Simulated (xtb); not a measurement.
# GFN2-xTB run of BSiH3BrOF (SMILES OB(F)[SiH2]Br)

Aim: the energy change on altering one bond length of BSiH3BrOF at GFN2-xTB, from 2 runs. 

The calculation is run with xtb 6.7.1.

18 further runs of the same task are left out: 18 set aside as unsound or not needed.

## (1) Starting point

BSiH3BrOF: 8 atoms, total charge 0, spin state singlet. SMILES: `OB(F)[SiH2]Br`. Geometry: relaxed at PBE0-D4/def2-TZVP. This is one conformer, not always the lowest.

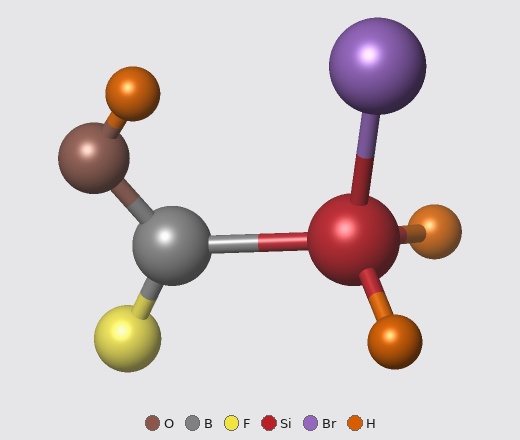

The structure, seen from a chosen angle (oxygen brown, boron grey, fluorine yellow, silicon red, bromine purple, hydrogen orange).

## (2) Energy and forces at GFN2-xTB

Contents of .CHRG:

```
0
```

Contents of .UHF:

```
0
```

Contents of coord:

```
$coord angs
     0.9417000     0.8334000     1.4573000  O
     0.7807000    -0.2860000     0.7348000  B
     1.5166000    -1.3393000     1.0657000  F
    -0.5328000    -0.4010000    -0.8165000  Si
    -1.4850000     1.6291000    -0.9243000  Br
     0.3758000     1.5555000     1.1605000  H
     0.1132000    -0.6587000    -2.1268000  H
    -1.6182000    -1.3902000    -0.6065000  H
$end
```

Started as:

```
$ xtb --grad -- coord > out.txt 2> xtb.err
```

Log:

```text
* xtb version 6.7.1
[...]
          :  # basis functions                  35          :
[...]
          :  # electrons                        30          :
[...]
          :  Hamiltonian                  GFN2-xTB          :
[...]
          :  net charge                          0          :
          :  unpaired electrons                  0          :
[...]
   *** convergence criteria satisfied after 16 iterations ***
[...]
         ::                     SUMMARY                     ::
         :::::::::::::::::::::::::::::::::::::::::::::::::::::
         :: total energy             -17.503705174624 Eh    ::
         :: gradient norm              0.031021925380 Eh/a0 ::
         :: HOMO-LUMO gap              3.959715139405 eV    ::
         ::.................................................::
         :: SCC energy               -17.576288814330 Eh    ::
         :: -> isotropic ES            0.073234570722 Eh    ::
         :: -> anisotropic ES         -0.004443406373 Eh    ::
         :: -> anisotropic XC         -0.017863876761 Eh    ::
         :: -> dispersion             -0.004999539931 Eh    ::
         :: repulsion energy           0.072583639706 Eh    ::
         :: add. restraining           0.000000000000 Eh    ::
         :: total charge               0.000000000000 e     ::
         :::::::::::::::::::::::::::::::::::::::::::::::::::::
[...]
        15        2.0000           -0.4075422             -11.0898 (HOMO)
        16                         -0.2620254              -7.1301 (LUMO)
[...]
     #   Z          covCN         q      C6AA      α(0)
     1   8 O        1.593    -0.433    21.533     6.262
     2   5 B        2.424     0.398    19.271     7.979
     3   9 F        0.722    -0.290    12.211     4.127
     4  14 Si       3.565     0.434   100.361    19.277
     5  35 Br       0.827    -0.243   191.557    22.315
     6   1 H        0.805     0.327     0.646     1.262
     7   1 H        0.912    -0.097     5.447     3.651
     8   1 H        0.912    -0.097     5.447     3.651
[...]
molecular dipole:
                 x           y           z       tot (Debye)
 q only:       -0.262       0.093      -0.253
   full:        0.319      -1.118      -0.174       2.988
molecular quadrupole (traceless):
[...]
          | TOTAL ENERGY              -17.503705174624 Eh   |
          | GRADIENT NORM               0.031021925380 Eh/α |
          | HOMO-LUMO GAP               3.959715139405 eV   |
           -------------------------------------------------
[...]
```

Standard error:

```text
normal termination of xtb
```

It took 0.025 s on 1 thread of AMD EPYC 9R45 (Zen 5), shared host.

## (3) The distorted shape

Contents of mol.xyz:

```xyz
8

O      1.59844700     0.89090000     2.23294600
B      1.43744700    -0.22850000     1.51044600
F      2.17334700    -1.28180000     1.84134600
Si    -0.53280000    -0.40100000    -0.81650000
Br    -1.48500000     1.62910000    -0.92430000
H      1.03254700     1.61300000     1.93614600
H      0.11320000    -0.65870000    -2.12680000
H     -1.61820000    -1.39020000    -0.60650000
```

Started as:

```
$ xtb mol.xyz --json --grad --gfn 2 > run.log 2> xtb.err
```

Log:

```text
* xtb version 6.7.1
[...]
          :  # basis functions                  35          :
[...]
          :  # electrons                        30          :
[...]
          :  Hamiltonian                  GFN2-xTB          :
[...]
          :  net charge                          0          :
          :  unpaired electrons                  0          :
[...]
   *** convergence criteria satisfied after 17 iterations ***
[...]
         ::                     SUMMARY                     ::
         :::::::::::::::::::::::::::::::::::::::::::::::::::::
         :: total energy             -17.423932562010 Eh    ::
         :: gradient norm              0.053996866274 Eh/a0 ::
         :: HOMO-LUMO gap              2.313626582137 eV    ::
         ::.................................................::
         :: SCC energy               -17.491642639655 Eh    ::
         :: -> isotropic ES            0.066143624999 Eh    ::
         :: -> anisotropic ES         -0.003722958526 Eh    ::
         :: -> anisotropic XC         -0.012700417991 Eh    ::
         :: -> dispersion             -0.005032290566 Eh    ::
         :: repulsion energy           0.067710077645 Eh    ::
         :: add. restraining           0.000000000000 Eh    ::
         :: total charge              -0.000000000000 e     ::
         :::::::::::::::::::::::::::::::::::::::::::::::::::::
[...]
        15        2.0000           -0.3630355              -9.8787 (HOMO)
        16                         -0.2780113              -7.5651 (LUMO)
[...]
     #   Z          covCN         q      C6AA      α(0)
     1   8 O        1.593    -0.406    21.008     6.185
     2   5 B        1.512     0.395    35.899    12.625
     3   9 F        0.722    -0.256    11.833     4.062
     4  14 Si       2.653     0.410   179.093    29.388
     5  35 Br       0.826    -0.276   192.501    22.370
     6   1 H        0.805     0.327     0.646     1.262
     7   1 H        0.912    -0.097     5.475     3.660
     8   1 H        0.912    -0.097     5.475     3.660
[...]
molecular dipole:
                 x           y           z       tot (Debye)
 q only:        0.072      -0.023       0.071
   full:        0.224      -0.919      -0.187       2.451
molecular quadrupole (traceless):
[...]
          | TOTAL ENERGY              -17.423932562010 Eh   |
          | GRADIENT NORM               0.053996866274 Eh/α |
          | HOMO-LUMO GAP               2.313626582137 eV   |
           -------------------------------------------------
[...]
```

Standard error:

```text
normal termination of xtb
```

Run time: 0.025 s. Hardware: 1 thread of AMD EPYC 9R45 (Zen 5), shared host.

## (4) What came out

At GFN2-xTB:

```
                                                          quantity          value
                                         first shape: total energy   -17.50371 Eh
                                        first shape: dipole moment         2.99 D
                                          first shape: HOMO energy      -11.09 eV
                                          first shape: LUMO energy       -7.13 eV
                                        first shape: HOMO–LUMO gap        3.96 eV
                                    first shape: dispersion energy  -13.13 kJ/mol
                             first shape: largest force on an atom     1.018 eV/Å
                       first shape: mean polarisability (D4 model)     68.5 bohr³
                                     distorted shape: total energy   -17.42393 Eh
                                    distorted shape: dipole moment         2.45 D
                                      distorted shape: HOMO energy       -9.88 eV
                                      distorted shape: LUMO energy       -7.57 eV
                                    distorted shape: HOMO–LUMO gap        2.31 eV
                                distorted shape: dispersion energy  -13.21 kJ/mol
                         distorted shape: largest force on an atom     1.799 eV/Å
                   distorted shape: mean polarisability (D4 model)     83.2 bohr³
energy change with the B2–Si4 bond stretched from 2.036 to 3.054 Å       2.171 eV
```

What this shows: With the B2–Si4 bond stretched from 2.036 to 3.054 Å the energy rises by 2.17 eV (209 kJ/mol). The first shape isn't relaxed at this level, so the change isn't measured from a minimum. The largest force (first shape) is 1.02 eV/Å: the shape isn't a stationary point for this species at this level. Mulliken charges (distorted shape) run from -0.41 on O1 to +0.41 on Si4.
